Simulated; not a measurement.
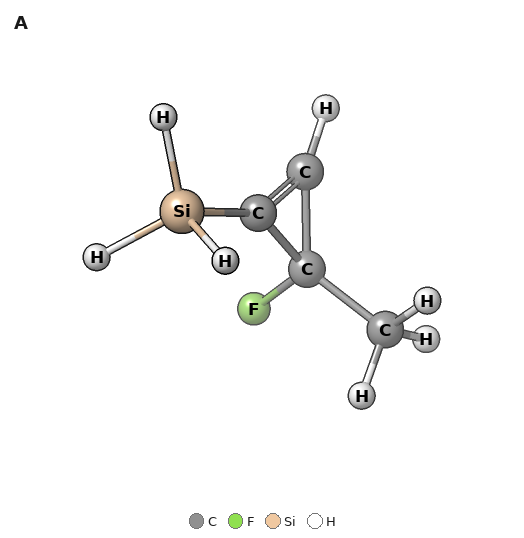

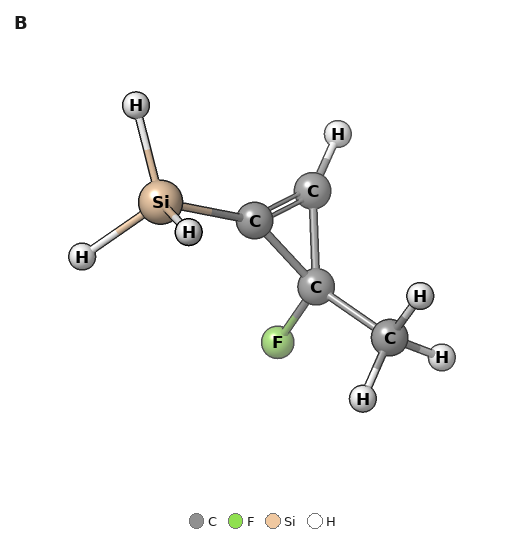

Distant atoms are faded towards the background colour. Computed geometry: PBE0-D4/def2-TZVP optimisation. No frequency run is at hand to confirm it as a minimum.

Question: How are A and B related: the same structure turned, mirror images, conformers, diastereomers or constitutional isomers?

Answer: They are the same structure, C4H7FSi (C[C@]1(F)C=C1[SiH3]), seen from two directions: a rotation takes one into the other. The geometry is chiral (C1), so its mirror image would differ.

Timing: the PBE0-D4/def2-TZVP relaxation behind this (13 atoms in its input) took 48 s of wall time on 4 threads of Intel Xeon at 2.6 GHz. The host was shared, and the program was a development build.
